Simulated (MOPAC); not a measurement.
## Optimise calculation of CH5GeNS

System: CH5GeNS, SMILES N=[C](S)[GeH3].
Method: PM3, closed shell, COSMO solvent acetone (MOPAC 23.2.5).

The geometry comes from this level: GFN2-xTB.

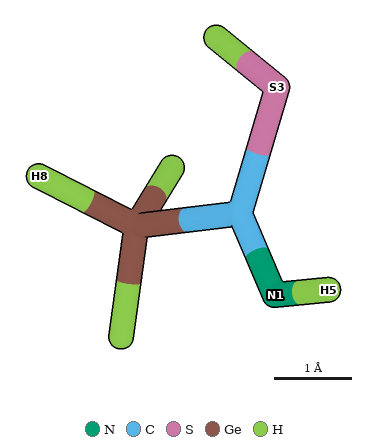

Figure 1. The structure as given in the input (stick view, seen at a tilt; atoms are numbered from 1 in the order of the input). Sticks mark near contacts. Bond lengths as drawn: C–Ge 1.96 Å, C–N 1.25 Å, C–S 1.79 Å, Ge–H 1.48 to 1.50 Å, H–N 1.02 Å and H–S 1.33 Å.

Input (mol.mop)
```
PM3 LBFGS ITRY=73 CYCLES=30 PRECICE EPS=20.5 AUX(PRECISION=6) T=10M THREADS=1
optimise of CH5GeNS

N     -0.043500 1     0.813320 1    -1.651680 1
C      0.290420 1     0.491710 1    -0.491490 1
S      1.686950 1     1.169740 1     0.389750 1
Ge    -0.800050 1    -0.862160 1     0.412980 1
H      0.516200 1     1.511850 1    -2.136250 1
H      1.499330 1     0.460280 1     1.504150 1
H     -1.926760 1    -1.230410 1    -0.477530 1
H      0.059460 1    -2.044460 1     0.731970 1
H     -1.282040 1    -0.309870 1     1.718100 1
```

Command:
```bash
mopac mol.mop
```

The program's output
```
MOPAC v23.2.5
PM3 CALCULATION RESULTS

 *  PM3        - The PM3 Hamiltonian to be used
 *  EPS=20.5   - USE COSMO IMPLICIT SOLVATION MODEL
 *  LBFGS      - USE THE LBFGS GEOMETRY OPTIMIZER
 *  THREADS=1  - MULTI-THREADING NOT USED
 *  CYCLES=    - DO A MAXIMUM OF 30 STEPS
 *  ITRY=      - DO A MAXIMUM OF    73 ITERATIONS FOR SCF
 *  AUX        - OUTPUT AUXILIARY INFORMATION

          UNRECOGNIZED KEY-WORDS: (PRECICE)

          IF THESE ARE DEBUG KEYWORDS, ADD THE KEYWORD "DEBUG".
 *
 *  Errors detected in keywords.  Job stopped here to avoid wasting time.
 *

 *                                                                            *
 *     Error and normal termination messages reported in this calculation     *
 *                                                                            *
 * UNRECOGNIZED KEY-WORDS: (PRECICE)                                          *
 * IF THESE ARE DEBUG KEYWORDS, ADD THE KEYWORD "DEBUG".                      *
 * JOB ENDED NORMALLY                                                         *
 *                                                                            *

 TOTAL JOB TIME:             0.00 SECONDS

 == MOPAC DONE ==
```

What the run reported

- outcome: refused by the program
- hardware: 1 thread of Arm Neoverse N1, 98 GiB of memory available, shared host

What went wrong

Some settings of this run were drawn to be unusual or wrong. The program refused the input: “UNRECOGNIZED KEY-WORDS: (PRECICE)”
